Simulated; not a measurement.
# C₂H₂Cl₂: one change and its effect

System: C₂H₂Cl₂, charge +1, multiplicity 2.
Method of run 1: UKS PBE-D4/def2-TZVPP.

The geometry comes from this level: PBE0-D4/def2-TZVPP. Text and figures count atoms from 1; the logs count them from 0 in places.

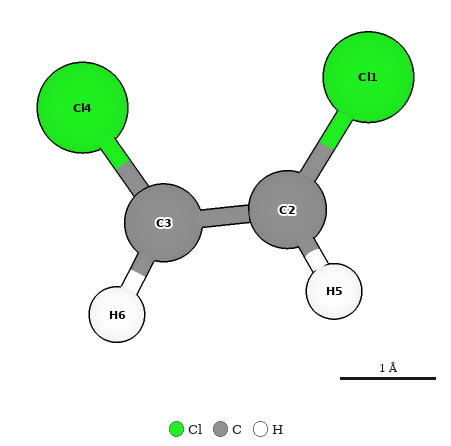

Figure 1. The input geometry (ball-and-stick view, seen at a tilt; atoms are numbered from 1 in the order of the input). Bond lengths as drawn: C–C 1.40 Å, C–Cl 1.64 Å and C–H 1.09 Å.

## The input, run 1
```yaml
crystal:
  periodic: [false, false, false]
  atoms:
    - { symbol: Cl, position_ang: [1.6256627, 0.29880896, -0.00413587] }
    - { symbol: C, position_ang: [0.65574522, -1.01794186, -0.01390584] }
    - { symbol: C, position_ang: [-0.73922364, -0.95911689, -0.00698593] }
    - { symbol: Cl, position_ang: [-1.59469804, 0.43460999, 0.01188971] }
    - { symbol: H, position_ang: [1.14098387, -1.98980625, -0.02652964] }
    - { symbol: H, position_ang: [-1.3046601, -1.88667395, -0.01443244] }
magnetization:
  spin_polarized: true
  initial_magnetization: 1
total_charge: 1
basis:
  gaussian: { orbitals: def2-TZVPP }
hamiltonian:
  xc: pbe
  dispersion: d4
```

Command:
```bash
dft run input.yaml --threads 4 --pin off --max-ram 10240MiB --backend cpu --events-out ev --progress --plain --runs-dir out
```

Hardware: 4 threads of Intel Xeon @ 2.50GHz (Skylake/Cascade Lake), 189 GiB of memory available, shared host.

## Output (run 1)
```
Engine: dft, x86_64-unknown-linux-gnu
Functional definition: PBE
  parameter kappa = 0.804
  parameter beta = 0.06672455060314922
  exchange = pbe_x(kappa = kappa, mu = beta*pi^2/3)
  correlation = pbe_c(beta = beta)
1066 factors; their error is unknown
mean field evaluation 1: about -27111.8228 eV, gradient 6.4e1 eV
mean field evaluation 2: about -27056.8478 eV, gradient 1.2e2 eV
mean field evaluation 4: about -27130.6140 eV, gradient 4.9e0 eV
mean field evaluation 8: about -27130.6738 eV, gradient 2.8e-1 eV
mean field evaluation 16: about -27130.6740 eV, gradient 1.8e-4 eV
mean field evaluation 32: about -27128.7117 eV, gradient 1.9e-5 eV
mean field -27130.67403816 eV, -997.0338810709 hartree, gradient 1.1e-5 eV, S^2 0.751483; 4 other end points of the search recorded, 0 dependent functions left out
reference -27130.67406991 eV, -997.0338822377 hartree; 24, 23 occupied and 150, 151 virtual orbitals, 1066 factors
Total energy: -27130.79899973 eV, -997.0384733239 hartree
```

For run 2 the input was changed thus:
```diff
-  xc: pbe
+  xc: r2scan
```

How does run 2 compare with run 1?

The total energies belong to different methods, so their difference says nothing on which is more stable or more accurate. The functional changes from PBE to r2SCAN.

## Output (run 2)
```
Engine: dft, x86_64-unknown-linux-gnu
Functional definition: r2SCAN
  parameter k0 = 0.174
  parameter k1 = 0.065
  parameter a1 = 4.9479
  exchange = r2scan_x(k0 = k0, k1 = k1, a1 = a1)
  correlation = r2scan_c
1066 factors; their error is unknown
mean field evaluation 1: about -27126.2034 eV, gradient 5.6e1 eV
mean field evaluation 2: about -27092.4114 eV, gradient 9.4e1 eV
mean field evaluation 4: about -27140.5586 eV, gradient 3.4e0 eV
mean field evaluation 8: about -27140.5751 eV, gradient 3.2e-1 eV
mean field evaluation 16: about -27140.5754 eV, gradient 1.7e-4 eV
mean field -27140.57537059 eV, -997.3977483266 hartree, gradient 2.1e-5 eV, S^2 0.753631; 0 other end points of the search recorded, 0 dependent functions left out
reference -27140.57538064 eV, -997.3977486957 hartree; 24, 23 occupied and 150, 151 virtual orbitals, 1066 factors
Total energy: -27140.60359472 eV, -997.3987855440 hartree
```

## The two runs side by side

| quantity | run 1 | run 2 |
| --- | --- | --- |
| outcome | converged | converged |
| total energy (hartree) | −997.038473 | −997.398786 |
| ⟨S²⟩ | 0.751 | 0.754 |
| basis functions | 174 | 174 |
| wall time (shared host) | 9.1 s | 6.5 s |
